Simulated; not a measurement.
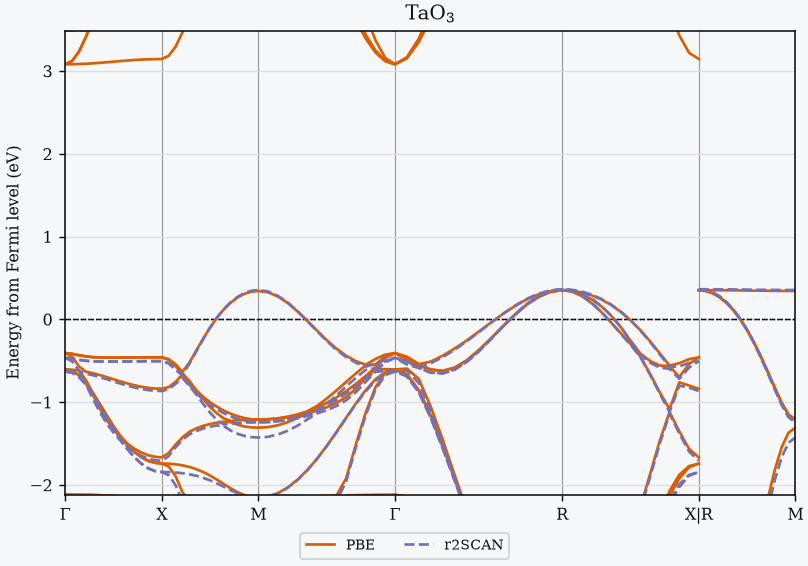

Band structures of TaO$_{3}$, space group Pm-3m (No. 221), 4 atoms in the cell, by two methods on the same cell. Each is counted from its own Fermi level.

Q: How do the methods compare?

A: Both give a metal. The 6 bands that come within 1 eV of the Fermi level differ by 0.04 eV on average and by 0.15 eV at most (between R and X).

Settings. PBE: DFT PBE, scalar-relativistic, plane waves, PAW, no spin polarisation, 12×12×12 k mesh, 420 eV cutoff, Gaussian smearing of 0.1 eV. r2SCAN: DFT r2SCAN, scalar-relativistic, plane waves, PAW, no spin polarisation, 12×12×12 k mesh, 500 eV cutoff, Gaussian smearing of 0.1 eV.

The structure is an invented one, so it need not be a known or stable phase. The electron count is odd and the run has no spin polarisation, so a magnetic state may lie lower. Spin-orbit coupling is left out, which matters for Ta.

Wall time of the runs with 4 atoms in the input: PBE single point, 51 s; r2SCAN single point, 72 s. They ran on one thread of Arm Neoverse V1. The times give a sense of scale, and aren't a controlled comparison. The hosts were shared, so the times are rough. The program was a development build.
